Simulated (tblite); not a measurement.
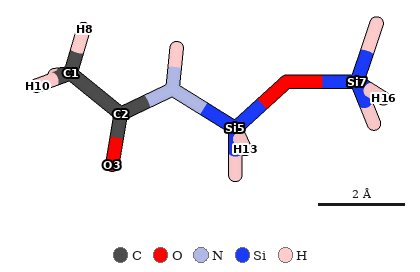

Figure 1. The input geometry (stick view, seen at a tilt; atoms are numbered from 1 in the order of the input).

# Geometry relaxation of C2H9NO2Si2 (part 1 of 4)

C2H9NO2Si2, SMILES CC(=O)N[SiH2]O[SiH3], computed with GFN2-xTB geometry optimisation, gas phase (tblite 0.8.0).

It belongs to a series of runs on one base structure; here: H on Si replaced by NHCOCH3.

### The input
```
{"job": {"kind": "relax", "xc": "GFN2-xTB", "basis": "xTB"}, "charge": 0, "multiplicity": 1}
C      2.863300     0.417600     1.405400
C      1.789700    -0.515900     0.885000
O      1.906400    -1.738000     1.039400
N      0.739000     0.131700     0.301100
Si    -0.612700    -0.741200    -0.335000
O     -1.622300     0.426800    -0.943500
Si    -3.080200     0.493600    -1.714100
H      2.902300     1.338200     0.809600
H      2.636200     0.678700     2.445200
H      3.826500    -0.071400     1.360100
H      0.687300     1.125400     0.227700
H     -1.314600    -1.477300     0.735100
H     -0.173800    -1.609400    -1.441900
H     -4.118900    -0.117000    -0.851000
H     -3.431700     1.915100    -1.977800
H     -3.004100    -0.247800    -2.980400
```

The first line tells a small driver script what to run in tblite; the rest is the geometry in Å.

Run as:
```bash
OMP_NUM_THREADS=1 python <driver script> task.json out
```

### What the program printed
```
step      E/eV     max force
  0    -640.41555    2.441
  1    -640.48306    2.198
  2    -640.53142    0.696
  3    -640.55927    0.472
  4    -640.57365    0.397
  5    -640.58426    0.358
  6    -640.59581    0.367
  7    -640.60754    0.319
  8    -640.61675    0.292
  9    -640.62280    0.192
 10    -640.62790    0.216
 11    -640.63377    0.234
 12    -640.64089    0.249
 13    -640.64676    0.189
 14    -640.65011    0.121
 15    -640.65254    0.130
 16    -640.65525    0.154
 17    -640.65799    0.135
 18    -640.66027    0.111
 19    -640.66172    0.085
 20    -640.66266    0.091
 21    -640.66354    0.094
 22    -640.66461    0.089
 23    -640.66579    0.098
 24    -640.66680    0.065
 25    -640.66751    0.072
 26    -640.66807    0.060
 27    -640.66867    0.074
 28    -640.66937    0.074
 29    -640.67003    0.066
 30    -640.67046    0.046
 31    -640.67072    0.035
 32    -640.67092    0.036
 33    -640.67116    0.036
 34    -640.67143    0.037
 35    -640.67169    0.037
 36    -640.67189    0.031
 37    -640.67206    0.031
 38    -640.67224    0.035
 39    -640.67246    0.036
 40    -640.67269    0.043
 41    -640.67285    0.029
 42    -640.67293    0.018
 43    -640.67297    0.015
 44    -640.67300    0.013
 45    -640.67302    0.013
 46    -640.67304    0.014
 47    -640.67306    0.019
 48    -640.67312    0.033
 49    -640.67323    0.049
 50    -640.67342    0.059
 51    -640.67370    0.057
 52    -640.67402    0.052
 53    -640.67438    0.059
 54    -640.67481    0.073
 55    -640.67537    0.077
 56    -640.67596    0.063
 57    -640.67647    0.086
 58    -640.67664    0.101
 59    -640.67734    0.076
 60    -640.67773    0.054
 61    -640.67812    0.063
 62    -640.67834    0.041
 63    -640.67852    0.050
 64    -640.67871    0.023
 65    -640.67887    0.025
 66    -640.67900    0.024
 67    -640.67907    0.033
 68    -640.67917    0.027
 69    -640.67924    0.025
 70    -640.67930    0.009
```

### Trajectory as extended XYZ (Å, eV, eV/Å), 51 of the 71 frames kept, from step=0 to step=70
```
16
Properties=species:S:1:pos:R:3:forces:R:3 step=0 energy=-640.41555
C     2.8633    0.4176    1.4054   -0.1440   0.5130  -0.1510
C     1.7897   -0.5159    0.8850    0.5960  -0.9670   0.5340
O     1.9064   -1.7380    1.0394   -0.9590   2.1270  -0.7160
N     0.7390    0.1317    0.3011   -0.0940  -1.1930   0.0410
Si   -0.6127   -0.7412   -0.3350   -0.8320  -0.3130  -0.4170
O    -1.6223    0.4268   -0.9435   -0.0360  -0.5150   0.0240
Si   -3.0802    0.4936   -1.7141   -0.0820   0.0880   0.1630
H     2.9023    1.3382    0.8096    0.0000  -0.1960   0.2040
H     2.6362    0.6787    2.4452    0.0850  -0.0850  -0.2180
H     3.8265   -0.0714    1.3601    0.1140  -0.1140   0.1120
H     0.6873    1.1254    0.2277    0.4720   0.4270   0.2160
H    -1.3146   -1.4773    0.7351    0.1400   0.2280  -0.2300
H    -0.1738   -1.6094   -1.4419   -0.0910   0.2050   0.1920
H    -4.1189   -0.1170   -0.8510    0.3360   0.1250  -0.1350
H    -3.4317    1.9151   -1.9778    0.3850  -0.3920   0.2130
H    -3.0041   -0.2478   -2.9804    0.1080   0.0630   0.1680
16
Properties=species:S:1:pos:R:3:forces:R:3 step=1 energy=-640.48306
C     2.8613    0.4250    1.4033    0.1290   0.0630   0.0020
C     1.7982   -0.5298    0.8926   -0.0670   2.1950  -0.0930
O     1.8927   -1.7076    1.0291   -0.4420  -1.3170  -0.1750
N     0.7377    0.1146    0.3017   -0.1470  -0.0580  -0.0380
Si   -0.6245   -0.7457   -0.3410   -0.4030  -0.2050  -0.2110
O    -1.6228    0.4194   -0.9432   -0.2020  -0.3410  -0.0680
Si   -3.0814    0.4948   -1.7118    0.0330   0.0060   0.1120
H     2.9023    1.3354    0.8126   -0.0110   0.0420   0.0280
H     2.6374    0.6775    2.4420    0.0520  -0.0270  -0.1240
H     3.8282   -0.0730    1.3617   -0.0340   0.0220   0.1040
H     0.6940    1.1315    0.2308    0.4300  -0.4920   0.2420
H    -1.3126   -1.4741    0.7318    0.0390   0.1340  -0.1390
H    -0.1751   -1.6065   -1.4391   -0.0830   0.1060   0.0760
H    -4.1141   -0.1152   -0.8529    0.2530   0.0820  -0.0710
H    -3.4262    1.9095   -1.9748    0.3540  -0.2730   0.1950
H    -3.0026   -0.2469   -2.9780    0.0990   0.0620   0.1620
16
Properties=species:S:1:pos:R:3:forces:R:3 step=3 energy=-640.55927
C     2.8668    0.4312    1.4031    0.0460   0.0180  -0.0080
C     1.7987   -0.4981    0.8948   -0.3480  -0.2620  -0.1810
O     1.8677   -1.7045    1.0140   -0.2400   0.3310  -0.1570
N     0.7306    0.1085    0.3000   -0.1590   0.0090  -0.0410
Si   -0.6427   -0.7561   -0.3504    0.1600  -0.0050   0.0630
O    -1.6308    0.4039   -0.9457   -0.1200  -0.1360  -0.0360
Si   -3.0808    0.4947   -1.7075    0.0190  -0.1080  -0.0470
H     2.9024    1.3377    0.8142    0.0570   0.1840  -0.0370
H     2.6400    0.6765    2.4371    0.0350   0.0540   0.0680
H     3.8274   -0.0731    1.3663    0.0330  -0.0140   0.0540
H     0.7128    1.1162    0.2410    0.1920  -0.0220   0.0970
H    -1.3109   -1.4679    0.7259   -0.0950  -0.0030   0.0460
H    -0.1786   -1.6017   -1.4360   -0.0190  -0.0390  -0.1120
H    -4.1027   -0.1116   -0.8558    0.0730  -0.0120   0.0580
H    -3.4096    1.8975   -1.9657    0.2850  -0.0160   0.1490
H    -2.9979   -0.2441   -2.9706    0.0820   0.0210   0.0840
16
Properties=species:S:1:pos:R:3:forces:R:3 step=4 energy=-640.57365
C     2.8698    0.4337    1.4028   -0.1400   0.0080  -0.0760
C     1.7914   -0.4913    0.8916   -0.1780  -0.3340  -0.1200
O     1.8538   -1.6974    1.0054   -0.1320   0.1480  -0.0800
N     0.7246    0.1065    0.2985   -0.1400   0.1290  -0.0420
Si   -0.6457   -0.7598   -0.3524    0.1710   0.0220   0.0740
O    -1.6363    0.3954   -0.9473    0.0100  -0.1020   0.0250
Si   -3.0802    0.4923   -1.7070   -0.0150  -0.1110  -0.0640
H     2.9037    1.3425    0.8141    0.0810   0.1310  -0.0050
H     2.6417    0.6773    2.4368    0.0280   0.0620   0.0710
H     3.8279   -0.0734    1.3691    0.0360  -0.0270   0.0200
H     0.7236    1.1103    0.2468    0.0790   0.1850   0.0300
H    -1.3124   -1.4658    0.7248   -0.1160  -0.0400   0.0870
H    -0.1802   -1.6008   -1.4373    0.0020  -0.0740  -0.1470
H    -4.0971   -0.1106   -0.8556   -0.0070  -0.0520   0.1050
H    -3.3976    1.8929   -1.9593    0.2490   0.0830   0.1240
H    -2.9945   -0.2427   -2.9662    0.0730  -0.0270  -0.0030
16
Properties=species:S:1:pos:R:3:forces:R:3 step=6 energy=-640.59581
C     2.8651    0.4366    1.3980   -0.1440  -0.0350  -0.0490
C     1.7734   -0.4888    0.8807    0.0910   0.0540   0.0140
O     1.8265   -1.6909    0.9893   -0.0310  -0.2300  -0.0100
N     0.7102    0.1143    0.2949    0.0780   0.1870   0.0400
Si   -0.6432   -0.7662   -0.3522   -0.0130  -0.0900   0.0040
O    -1.6424    0.3769   -0.9478    0.0900  -0.0490   0.0480
Si   -3.0801    0.4832   -1.7085   -0.0050  -0.0190   0.0470
H     2.9103    1.3553    0.8144    0.0470  -0.0710   0.0670
H     2.6456    0.6817    2.4385   -0.0120   0.0130  -0.0850
H     3.8278   -0.0744    1.3738   -0.1450   0.0290  -0.0440
H     0.7428    1.1143    0.2562   -0.0820   0.3530  -0.0590
H    -1.3209   -1.4649    0.7278   -0.0470  -0.0300   0.0360
H    -0.1826   -1.6037   -1.4474    0.0020  -0.0410  -0.0590
H    -4.0901   -0.1127   -0.8486   -0.0720  -0.0730   0.1020
H    -3.3648    1.8918   -1.9424    0.1960   0.1080   0.0930
H    -2.9851   -0.2434   -2.9620    0.0460  -0.1050  -0.1450
16
Properties=species:S:1:pos:R:3:forces:R:3 step=7 energy=-640.60754
C     2.8588    0.4369    1.3939   -0.0540  -0.0470   0.0030
C     1.7635   -0.4891    0.8737    0.1520   0.2300   0.0720
O     1.8097   -1.6914    0.9795   -0.0160  -0.2180  -0.0140
N     0.7035    0.1251    0.2937    0.1430   0.1430   0.0560
Si   -0.6405   -0.7721   -0.3513   -0.0520  -0.1010  -0.0100
O    -1.6440    0.3648   -0.9469    0.0750  -0.0230   0.0300
Si   -3.0800    0.4768   -1.7085    0.0150   0.0260   0.0860
H     2.9157    1.3618    0.8161   -0.0020  -0.1700   0.0740
H     2.6475    0.6850    2.4377   -0.0580  -0.0220  -0.1460
H     3.8237   -0.0742    1.3755   -0.1960   0.0300  -0.0750
H     0.7520    1.1262    0.2602   -0.1450   0.2710  -0.0840
H    -1.3277   -1.4655    0.7311    0.0160  -0.0150  -0.0130
H    -0.1840   -1.6069   -1.4555   -0.0020  -0.0060   0.0240
H    -4.0881   -0.1161   -0.8414   -0.0630  -0.0560   0.0580
H    -3.3395    1.8944   -1.9296    0.1660   0.0540   0.0810
H    -2.9781   -0.2467   -2.9634    0.0200  -0.0990  -0.1400
16
Properties=species:S:1:pos:R:3:forces:R:3 step=8 energy=-640.61675
C     2.8527    0.4363    1.3907    0.0200  -0.0450   0.0390
C     1.7570   -0.4883    0.8688    0.1220   0.2510   0.0860
O     1.7951   -1.6928    0.9707   -0.0120  -0.0570  -0.0320
N     0.7001    0.1369    0.2935    0.1210   0.0980   0.0310
Si   -0.6380   -0.7785   -0.3501   -0.0120  -0.0460   0.0090
O    -1.6440    0.3543   -0.9456    0.0440  -0.0050   0.0100
Si   -3.0796    0.4716   -1.7073    0.0330   0.0300   0.0710
H     2.9202    1.3644    0.8187   -0.0480  -0.1950   0.0410
H     2.6480    0.6874    2.4346   -0.1020  -0.0400  -0.1270
H     3.8169   -0.0736    1.3753   -0.1510  -0.0140  -0.0880
H     0.7568    1.1413    0.2619   -0.1780   0.0980  -0.0900
H    -1.3333   -1.4664    0.7337    0.0660  -0.0060  -0.0440
H    -0.1851   -1.6099   -1.4621    0.0000   0.0190   0.0880
H    -4.0876   -0.1201   -0.8341   -0.0330  -0.0280   0.0030
H    -3.3149    1.8978   -1.9172    0.1380  -0.0070   0.0710
H    -2.9719   -0.2512   -2.9669   -0.0090  -0.0530  -0.0680
16
Properties=species:S:1:pos:R:3:forces:R:3 step=10 energy=-640.62790
C     2.8471    0.4331    1.3894    0.0500  -0.0190   0.0390
C     1.7548   -0.4813    0.8675   -0.0630   0.0380  -0.0070
O     1.7806   -1.6908    0.9602   -0.0150   0.2110  -0.0450
N     0.7016    0.1531    0.2942   -0.0360   0.0080  -0.0430
Si   -0.6329   -0.7849   -0.3470    0.0930   0.0810   0.0500
O    -1.6413    0.3440   -0.9437    0.0120   0.0010  -0.0020
Si   -3.0773    0.4668   -1.7035    0.0470  -0.0330  -0.0030
H     2.9219    1.3577    0.8222   -0.0650  -0.0490  -0.0700
H     2.6421    0.6880    2.4270   -0.1190  -0.0270   0.0460
H     3.8044   -0.0756    1.3703    0.0500  -0.1270  -0.0520
H     0.7506    1.1616    0.2582   -0.1520  -0.0860  -0.0640
H    -1.3352   -1.4683    0.7347    0.0930  -0.0130  -0.0310
H    -0.1856   -1.6124   -1.4641    0.0240   0.0170   0.1080
H    -4.0890   -0.1255   -0.8270    0.0240   0.0160  -0.0660
H    -3.2828    1.9011   -1.9010    0.0990  -0.0540   0.0570
H    -2.9667   -0.2578   -2.9727   -0.0410   0.0370   0.0820
16
Properties=species:S:1:pos:R:3:forces:R:3 step=11 energy=-640.63377
C     2.8456    0.4308    1.3900    0.0380   0.0090   0.0210
C     1.7534   -0.4742    0.8676   -0.1350  -0.0850  -0.0680
O     1.7735   -1.6852    0.9539   -0.0180   0.2310  -0.0360
N     0.7025    0.1614    0.2936   -0.1140  -0.0150  -0.0700
Si   -0.6283   -0.7860   -0.3441    0.0980   0.1060   0.0480
O    -1.6391    0.3392   -0.9426    0.0120   0.0060   0.0030
Si   -3.0746    0.4640   -1.7012    0.0460  -0.0530  -0.0290
H     2.9205    1.3515    0.8223   -0.0450   0.0540  -0.1150
H     2.6352    0.6871    2.4237   -0.0900  -0.0160   0.1290
H     3.7987   -0.0803    1.3657    0.1230  -0.1590  -0.0110
H     0.7419    1.1702    0.2538   -0.1190  -0.0910  -0.0460
H    -1.3329   -1.4696    0.7339    0.0910  -0.0230  -0.0020
H    -0.1852   -1.6129   -1.4612    0.0460   0.0010   0.0890
H    -4.0894   -0.1279   -0.8255    0.0410   0.0290  -0.0830
H    -3.2639    1.9012   -1.8912    0.0750  -0.0550   0.0460
H    -2.9654   -0.2604   -2.9738   -0.0490   0.0620   0.1240
16
Properties=species:S:1:pos:R:3:forces:R:3 step=13 energy=-640.64676
C     2.8433    0.4265    1.3917   -0.0170   0.0500  -0.0350
C     1.7421   -0.4548    0.8624   -0.0930  -0.1280  -0.1040
O     1.7504   -1.6657    0.9345   -0.0370   0.0210  -0.0100
N     0.6969    0.1828    0.2884   -0.1230  -0.0080  -0.0480
Si   -0.6151   -0.7862   -0.3363   -0.0260   0.0100  -0.0110
O    -1.6332    0.3252   -0.9396    0.0270   0.0420   0.0160
Si   -3.0654    0.4540   -1.6959    0.0350   0.0000  -0.0150
H     2.9162    1.3410    0.8166    0.0320   0.1400  -0.0880
H     2.6149    0.6843    2.4217    0.0350  -0.0200   0.1140
H     3.7895   -0.1000    1.3553    0.0580  -0.0870   0.0790
H     0.7165    1.1889    0.2418   -0.0570   0.0280  -0.0200
H    -1.3226   -1.4740    0.7325    0.0800  -0.0450   0.0710
H    -0.1812   -1.6147   -1.4502    0.1020  -0.0430   0.0320
H    -4.0870   -0.1323   -0.8257    0.0300   0.0280  -0.0760
H    -3.2089    1.8980   -1.8624    0.0020  -0.0330   0.0070
H    -2.9640   -0.2640   -2.9700   -0.0490   0.0460   0.0870
16
Properties=species:S:1:pos:R:3:forces:R:3 step=14 energy=-640.65011
C     2.8425    0.4265    1.3914   -0.0360   0.0350  -0.0460
C     1.7364   -0.4503    0.8583   -0.0210  -0.0330  -0.0640
O     1.7419   -1.6604    0.9282   -0.0430  -0.0690  -0.0090
N     0.6921    0.1888    0.2857   -0.0550   0.0060  -0.0150
Si   -0.6124   -0.7865   -0.3346   -0.0710  -0.0510  -0.0300
O    -1.6314    0.3215   -0.9385    0.0290   0.0540   0.0160
Si   -3.0619    0.4511   -1.6946    0.0270   0.0370   0.0120
H     2.9157    1.3415    0.8130    0.0520   0.0830  -0.0260
H     2.6101    0.6830    2.4236    0.0720  -0.0290   0.0240
H     3.7881   -0.1075    1.3545   -0.0350  -0.0160   0.0870
H     0.7089    1.1941    0.2383   -0.0480   0.0590  -0.0170
H    -1.3179   -1.4760    0.7337    0.0740  -0.0480   0.0810
H    -0.1779   -1.6160   -1.4463    0.1080  -0.0510   0.0190
H    -4.0852   -0.1329   -0.8276    0.0100   0.0170  -0.0560
H    -3.1923    1.8959   -1.8536   -0.0210  -0.0090  -0.0070
H    -2.9644   -0.2639   -2.9667   -0.0410   0.0160   0.0310
16
Properties=species:S:1:pos:R:3:forces:R:3 step=15 energy=-640.65254
C     2.8414    0.4273    1.3903   -0.0390   0.0110  -0.0430
C     1.7322   -0.4485    0.8544    0.0220   0.0500  -0.0230
O     1.7359   -1.6582    0.9241   -0.0440  -0.0890  -0.0160
N     0.6880    0.1925    0.2837   -0.0010   0.0110   0.0060
Si   -0.6122   -0.7876   -0.3341   -0.0720  -0.0790  -0.0290
O    -1.6298    0.3204   -0.9376    0.0290   0.0520   0.0160
Si   -3.0592    0.4500   -1.6937    0.0180   0.0540   0.0290
H     2.9165    1.3436    0.8102    0.0560   0.0160   0.0280
H     2.6086    0.6817    2.4253    0.0800  -0.0320  -0.0560
H     3.7866   -0.1124    1.3558   -0.1000   0.0360   0.0740
H     0.7033    1.1980    0.2360   -0.0420   0.0470  -0.0140
H    -1.3134   -1.4783    0.7360    0.0670  -0.0470   0.0780
H    -0.1736   -1.6179   -1.4436    0.1010  -0.0500   0.0150
H    -4.0838   -0.1328   -0.8299   -0.0090   0.0070  -0.0350
H    -3.1828    1.8944   -1.8484   -0.0330   0.0210  -0.0160
H    -2.9656   -0.2634   -2.9638   -0.0330  -0.0070  -0.0140
16
Properties=species:S:1:pos:R:3:forces:R:3 step=17 energy=-640.65799
C     2.8369    0.4289    1.3856   -0.0210  -0.0370  -0.0130
C     1.7243   -0.4442    0.8451    0.0210   0.1160   0.0410
O     1.7218   -1.6552    0.9149   -0.0350   0.0160  -0.0390
N     0.6791    0.2005    0.2795    0.0410  -0.0010   0.0110
Si   -0.6140   -0.7935   -0.3338    0.0150  -0.0580   0.0100
O    -1.6239    0.3224   -0.9344    0.0140  -0.0030   0.0130
Si   -3.0522    0.4513   -1.6903   -0.0030   0.0450   0.0170
H     2.9215    1.3482    0.8060    0.0440  -0.0860   0.0950
H     2.6099    0.6767    2.4254    0.0300  -0.0030  -0.1300
H     3.7778   -0.1210    1.3627   -0.1070   0.0690   0.0060
H     0.6870    1.2079    0.2293   -0.0110  -0.0480   0.0040
H    -1.2989   -1.4866    0.7462    0.0450  -0.0310   0.0410
H    -0.1574   -1.6253   -1.4360    0.0580  -0.0320   0.0170
H    -4.0821   -0.1321   -0.8375   -0.0340  -0.0070   0.0130
H    -3.1666    1.8936   -1.8395   -0.0490   0.0830  -0.0300
H    -2.9709   -0.2625   -2.9586   -0.0080  -0.0230  -0.0550
16
Properties=species:S:1:pos:R:3:forces:R:3 step=18 energy=-640.66027
C     2.8340    0.4287    1.3830   -0.0080  -0.0380   0.0020
C     1.7211   -0.4407    0.8418   -0.0140   0.0700   0.0380
O     1.7149   -1.6528    0.9098   -0.0260   0.0710  -0.0410
N     0.6760    0.2043    0.2777    0.0180  -0.0070  -0.0020
Si   -0.6141   -0.7974   -0.3332    0.0570  -0.0270   0.0280
O    -1.6203    0.3238   -0.9324   -0.0020  -0.0460   0.0080
Si   -3.0488    0.4530   -1.6884   -0.0100   0.0280  -0.0060
H     2.9248    1.3481    0.8060    0.0350  -0.0720   0.0770
H     2.6110    0.6742    2.4226   -0.0130   0.0250  -0.0820
H     3.7711   -0.1239    1.3660   -0.0390   0.0310  -0.0280
H     0.6779    1.2121    0.2257    0.0080  -0.0720   0.0130
H    -1.2904   -1.4916    0.7523    0.0350  -0.0190   0.0190
H    -0.1479   -1.6297   -1.4316    0.0340  -0.0200   0.0200
H    -4.0824   -0.1320   -0.8410   -0.0280  -0.0030   0.0240
H    -3.1604    1.8954   -1.8361   -0.0510   0.0860  -0.0310
H    -2.9740   -0.2626   -2.9574    0.0030  -0.0080  -0.0380
16
Properties=species:S:1:pos:R:3:forces:R:3 step=20 energy=-640.66266
C     2.8307    0.4268    1.3808    0.0110  -0.0080   0.0180
C     1.7169   -0.4340    0.8398   -0.0330  -0.0310  -0.0040
O     1.7062   -1.6470    0.9024   -0.0090   0.0380  -0.0190
N     0.6733    0.2083    0.2756   -0.0210   0.0030  -0.0120
Si   -0.6113   -0.8025   -0.3311    0.0400  -0.0050   0.0180
O    -1.6171    0.3216   -0.9300   -0.0290  -0.0860  -0.0030
Si   -3.0459    0.4558   -1.6868   -0.0130   0.0160  -0.0210
H     2.9298    1.3451    0.8091    0.0260   0.0130   0.0030
H     2.6102    0.6733    2.4171   -0.0500   0.0470   0.0360
H     3.7635   -0.1266    1.3672    0.0520  -0.0430  -0.0420
H     0.6690    1.2144    0.2225    0.0150  -0.0010   0.0120
H    -1.2803   -1.4974    0.7588    0.0270  -0.0090   0.0040
H    -0.1371   -1.6350   -1.4261    0.0180  -0.0120   0.0180
H    -4.0838   -0.1319   -0.8431    0.0000   0.0190   0.0120
H    -3.1553    1.9010   -1.8335   -0.0440   0.0330  -0.0250
H    -2.9766   -0.2629   -2.9578    0.0100   0.0250   0.0040
16
Properties=species:S:1:pos:R:3:forces:R:3 step=21 energy=-640.66354
C     2.8298    0.4258    1.3805    0.0180   0.0090   0.0220
C     1.7144   -0.4312    0.8392   -0.0100  -0.0450  -0.0170
O     1.7023   -1.6441    0.8988   -0.0040  -0.0140  -0.0050
N     0.6718    0.2099    0.2746   -0.0170   0.0160  -0.0030
Si   -0.6091   -0.8047   -0.3299    0.0070  -0.0090   0.0020
O    -1.6170    0.3177   -0.9293   -0.0390  -0.0850  -0.0100
Si   -3.0453    0.4572   -1.6868   -0.0150   0.0150  -0.0150
H     2.9324    1.3440    0.8108    0.0210   0.0350  -0.0220
H     2.6085    0.6745    2.4155   -0.0460   0.0390   0.0600
H     3.7620   -0.1285    1.3662    0.0500  -0.0540  -0.0320
H     0.6669    1.2149    0.2220    0.0090   0.0490   0.0060
H    -1.2762   -1.4995    0.7611    0.0250  -0.0100   0.0050
H    -0.1330   -1.6371   -1.4238    0.0180  -0.0130   0.0140
H    -4.0842   -0.1315   -0.8432    0.0120   0.0300   0.0010
H    -3.1541    1.9041   -1.8330   -0.0380   0.0010  -0.0200
H    -2.9769   -0.2625   -2.9581    0.0100   0.0350   0.0130
```

Timing: the GFN2-xTB geometry optimisation behind this (16 atoms in its input) took 0.49 s of wall time on one thread of Arm Neoverse V1, with a peak memory of 0.18 GiB. The host was shared with other jobs, which can slow a run.
